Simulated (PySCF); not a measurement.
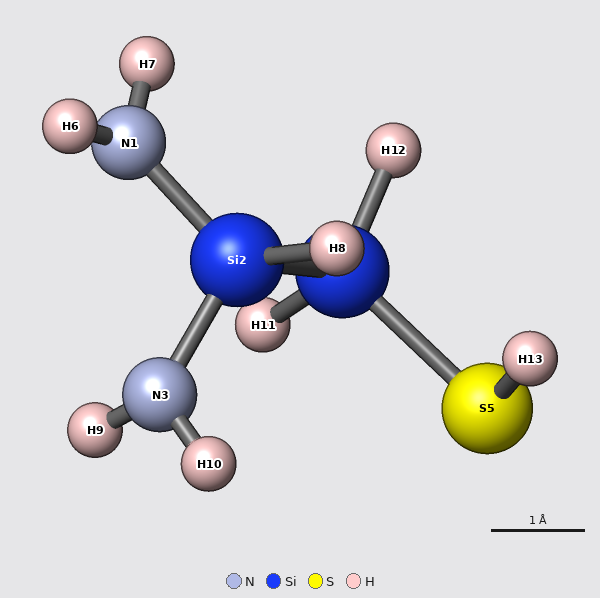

**Figure 1.** The structure as given in the input (ball-and-stick view, seen at a tilt; atoms are numbered from 1 in the order of the input). Bond lengths as drawn: H–N 1.01 Å, H–S 1.35 Å, H–Si 1.50 to 1.51 Å, N–Si 1.73 Å, Si–Si 2.35 Å and S–Si 2.16 Å.

# Si$_{2}$N$_{2}$H$_{8}$S: one change and its effect

System: Si$_{2}$N$_{2}$H$_{8}$S.
Method of run 1: TDDFT HF/def2-SVPD, vertical, gas phase, core orbitals frozen in the response (PySCF 2.14.0).

The geometry comes from this level: PBE0-D3(BJ)/def2-SVP. Text and figures count atoms from 1; the logs count them from 0 in places.

Input file, run 1:
```
{"job": {"kind": "uv", "xc": "HF", "basis": "def2-SVPD", "ip": true}, "charge": 0, "multiplicity": 1}
N     -1.534708     1.268366     0.727410
Si    -0.586080    -0.130058     0.378672
N     -1.439828    -1.063568    -0.799016
Si     1.537136     0.598217    -0.323148
S      2.724102    -1.194042    -0.576235
H     -2.507482     1.164103     0.997016
H     -1.117036     2.090324     1.146971
H     -0.335202    -1.108224     1.495851
H     -1.615928    -0.664762    -1.715210
H     -1.232016    -2.053423    -0.871592
H      1.501835     1.199716    -1.692387
H      2.211930     1.587168     0.581939
H      2.398097    -1.710705     0.630058
```

The first line tells a small driver script what to run in PySCF; the rest is the geometry in Å.

Launched with:
```bash
OMP_NUM_THREADS=1 python <driver script> task.json out
```

Hardware: 1 CPU thread, shared host.

Output (run 1):
```
final grid: 100560 points
cycle   1  E = -1088.5969466081  dE =  1.495e-01  |g| = 4.227e-01  |ddm| = 4.057e+00
cycle   2  E = -1088.6584903267  dE = -6.154e-02  |g| = 1.531e-01  |ddm| = 1.065e+00
cycle   3  E = -1088.6663031269  dE = -7.813e-03  |g| = 5.666e-02  |ddm| = 3.432e-01
cycle   4  E = -1088.6675398129  dE = -1.237e-03  |g| = 1.172e-02  |ddm| = 1.676e-01
cycle   5  E = -1088.6676022930  dE = -6.248e-05  |g| = 3.332e-03  |ddm| = 3.227e-02
cycle   6  E = -1088.6676102497  dE = -7.957e-06  |g| = 8.818e-04  |ddm| = 1.337e-02
cycle   7  E = -1088.6676109381  dE = -6.884e-07  |g| = 2.336e-04  |ddm| = 3.460e-03
cycle   8  E = -1088.6676109837  dE = -4.560e-08  |g| = 5.788e-05  |ddm| = 9.403e-04
cycle   9  E = -1088.6676109860  dE = -2.294e-09  |g| = 2.079e-05  |ddm| = 1.981e-04
cycle  10  E = -1088.6676109863  dE = -2.660e-10  |g| = 7.206e-06  |ddm| = 6.652e-05
converged SCF energy = -1088.6676109863

Static polarisability (au): isotropic 88.170, principal 76.839 87.317 100.353

Singlet excitations
state   eV       nm        f      main configurations
  1   6.5013    190.7   0.00607   H->L+1 0.14, H->L+2 0.12, H->L 0.12
  2   6.5168    190.3   0.02571   H->L 0.53, H->L+8 0.10
  3   7.0005    177.1   0.01197   H->L+5 0.24, H->L+3 0.13, H->L+2 0.13
  4   7.3709    168.2   0.07920   H-1->L 0.37, H-2->L 0.10, H->L+1 0.09
  5   7.7034    160.9   0.03549   H-1->L+1 0.20, H->L+1 0.14, H->L+7 0.10
  6   7.8667    157.6   0.06016   H-2->L 0.36, H-2->L+1 0.14
  7   8.0999    153.1   0.01548   H->L+2 0.29, H->L+5 0.13
  8   8.1747    151.7   0.04709   H->L+3 0.20, H->L+2 0.13, H-1->L+2 0.12
  9   8.3863    147.8   0.09095   H->L+7 0.25
 10   8.5362    145.2   0.11216   H->L+3 0.14, H->L+1 0.12, H->L+4 0.10

Triplet excitations (Tamm-Dancoff, eV): 5.7634 5.8515 5.9918 6.6305
Vertical ionisation energy (delta-SCF) = 8.6742 eV
```

For run 2 the input was changed thus:
```diff
-"xc": "HF"
+"xc": "LDA"
```

What does this change do to the results?

The total energies belong to different methods, so their difference says nothing on which is more stable or more accurate. The HOMO goes from −9.58 to −5.76 eV. The LUMO goes from 2.25 to −1.31 eV. The dipole moment goes from 2.09 to 2.03 D. The lowest excitation goes from 6.50 to 4.59 eV. The strongest computed line goes from 8.54 to 5.82 eV (the strongest in each run, whichever transition that is). The method changes from HF to LDA. Exact exchange removes part of the self-interaction error of semilocal functionals, which pushes filled and empty levels apart. The SCF takes 14 iterations against 10.

Output (run 2):
```
coarse grid: 11960 points
cycle   1  E = -1086.3513281159  dE =  2.054e-01  |g| = 6.843e-01  |ddm| = 4.475e+00
cycle   2  E = -1085.9612570942  dE =  3.901e-01  |g| = 1.430e+00  |ddm| = 3.093e+00
cycle   3  E = -1086.4567195690  dE = -4.955e-01  |g| = 1.188e-01  |ddm| = 2.321e+00
cycle   4  E = -1086.4608389178  dE = -4.119e-03  |g| = 5.691e-02  |ddm| = 3.301e-01
cycle   5  E = -1086.4616725264  dE = -8.336e-04  |g| = 2.042e-02  |ddm| = 1.031e-01
cycle   6  E = -1086.4617685904  dE = -9.606e-05  |g| = 6.769e-03  |ddm| = 3.490e-02
cycle   7  E = -1086.4617799846  dE = -1.139e-05  |g| = 1.602e-03  |ddm| = 1.179e-02
cycle   8  E = -1086.4617807565  dE = -7.719e-07  |g| = 5.396e-04  |ddm| = 3.267e-03
final grid: 100560 points
cycle   9  E = -1086.5891135456  dE = -2.143e-05  |g| = 4.250e-03  |ddm| = 5.900e-02
cycle  10  E = -1086.5891026037  dE =  1.094e-05  |g| = 8.131e-03  |ddm| = 1.498e-02
cycle  11  E = -1086.5891174689  dE = -1.487e-05  |g| = 6.306e-04  |ddm| = 1.068e-02
cycle  12  E = -1086.5891175868  dE = -1.179e-07  |g| = 2.321e-04  |ddm| = 1.904e-03
cycle  13  E = -1086.5891176065  dE = -1.973e-08  |g| = 5.048e-05  |ddm| = 5.031e-04
cycle  14  E = -1086.5891176074  dE = -8.949e-10  |g| = 1.484e-05  |ddm| = 1.058e-04
converged SCF energy = -1086.5891176074

Static polarisability (au): isotropic 103.468, principal 86.811 101.859 121.735

Singlet excitations
state   eV       nm        f      main configurations
  1   4.5926    270.0   0.00617   H->L 0.99
  2   5.0769    244.2   0.00749   H-1->L 0.53, H->L+1 0.45
  3   5.1222    242.1   0.01121   H->L+1 0.49, H-1->L 0.43
  4   5.2069    238.1   0.00969   H-2->L 0.72, H->L+2 0.25
  5   5.2183    237.6   0.00827   H->L+2 0.69, H-2->L 0.23
  6   5.5484    223.5   0.00887   H-1->L+1 0.94
  7   5.7020    217.4   0.00266   H-2->L+1 0.84, H-2->L+2 0.10
  8   5.7695    214.9   0.01436   H-1->L+2 0.88, H->L+3 0.09
  9   5.8177    213.1   0.03048   H->L+3 0.73
 10   5.9056    209.9   0.00923   H-2->L+2 0.74, H->L+4 0.16

Triplet excitations (Tamm-Dancoff, eV): 4.3237 4.7523 4.8932 5.0533
Vertical ionisation energy (delta-SCF) = 8.2757 eV
Vertical electron affinity (delta-SCF) = -0.5929 eV
```

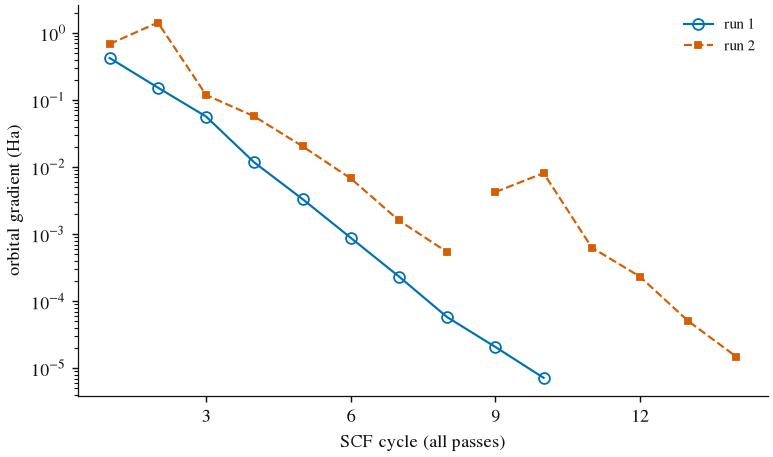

**Figure 2.** Convergence of the two runs: orbital gradient against the SCF cycle. A break in a curve parts two SCF passes (coarse and final grid). Run 1 takes 10 cycles in all, and run 2 takes 14.

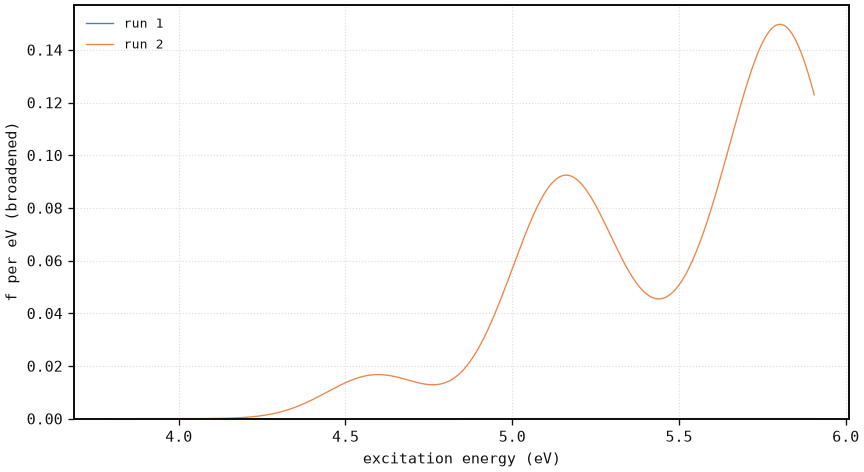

**Figure 3.** Absorption of the two runs from their computed states, each broadened by a Gaussian of 0.35 eV full width; the range ends where the shorter list of states ends.

The two runs side by side:

```tsv
quantity	run 1	run 2
outcome	converged	converged
total energy (hartree)	−1088.667611	−1086.589118
HOMO (eV)	−9.58	−5.76
LUMO (eV)	2.25	−1.31
dipole moment (D)	2.09	2.03
lowest excitation (eV)	6.50	4.59
SCF iterations	10	14
strongest computed line (eV)	8.54	5.82
basis functions	179	179
wall time (shared host)	22 s	1.7 min
```

Hardware for the timed runs behind this: one thread of Arm Neoverse V2. The machines were shared with other jobs.
